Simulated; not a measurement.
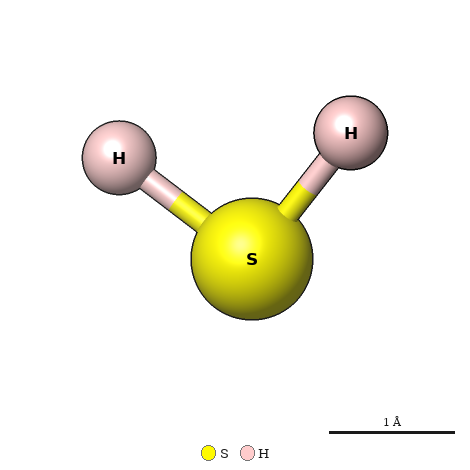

Ball-and-stick drawing of a structure. Every bond is drawn as one stick, whatever its order.

The computed structure is the end point of a PBE0-D4/def2-TZVP optimisation.

Question: Give the formula.

Answer: H2S, 3 atoms: 2 hydrogen and 1 sulfur.

Question: What is the point group of this geometry?

Answer: C2v.

The parts below concern this one geometry. Atoms keep their numbers from picture to picture.

**Geometry**

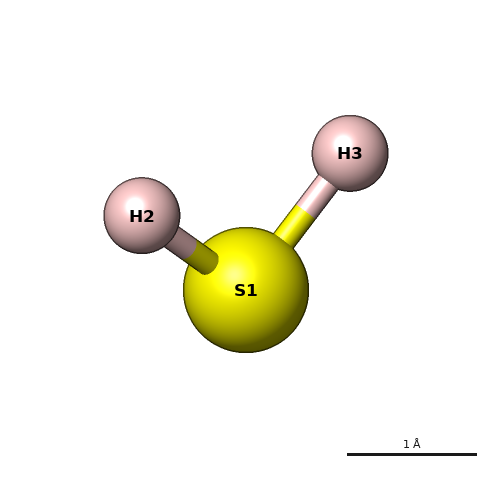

Numbered structure.

List the bonds and their lengths.

```json
{"bond": "S1–H2", "length (Å)": "1.341"}
{"bond": "S1–H3", "length (Å)": "1.341"}
```

**Dipole moment**

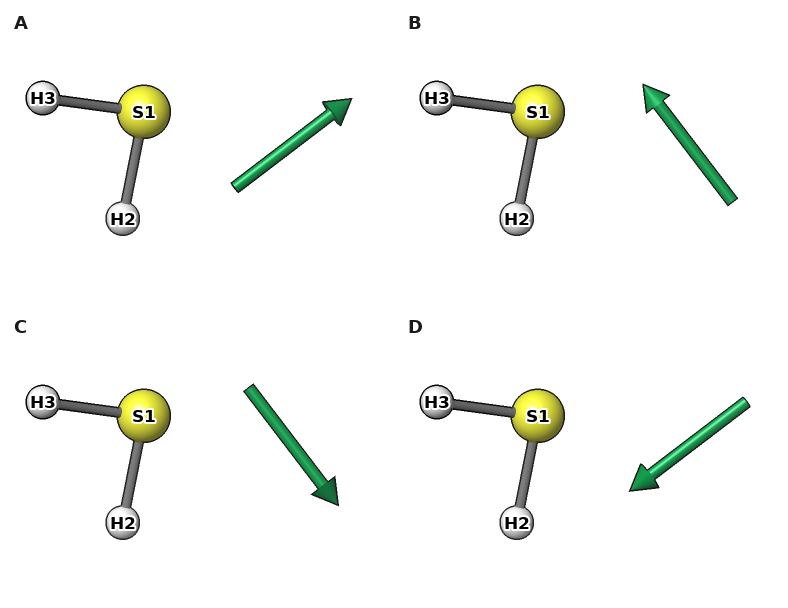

The same molecule four times, each with an arrow. Method: RKS PBE0-D4/def2-TZVP.

Question: Which arrow points along the dipole moment, from the negative to the positive end?

Answer: D. The dipole moment is 1.16 D; it points from the side of S1 to the side of H2, H3 (the outermost atoms at the two ends).

**Electronic properties**

Properties computed with RHF-CCSD(T), frozen core/def2-QZVPP.

Question: What is the T1 diagnostic?

Answer: 0.010.

**Charges**

The questions are on Mulliken charges. Method: RKS PBE0-D4/def2-TZVP.

List the Mulliken charges.

```tsv
atom	value (e)
S1	−0.35
H2	0.17
H3	0.17
```

Mulliken values depend strongly on the basis set and can even reverse the polarity of a bond.

Wall time of the runs with 3 atoms in the input: PBE0-D4/def2-TZVP vibrational analysis, 1.2 s; PBE0-D4/def2-TZVP relaxation, 1.6 s; CCSD(T)/def2-QZVPP, 2 s. They ran on 2 threads of AMD EPYC 7R13. Launch command: `dft run in.yaml --threads 2 --pin off --events-out ev --progress --plain --max-ram 20480MiB --backend cpu`. Each time covers all that its run computed. The hosts were shared, and the program was a development build.
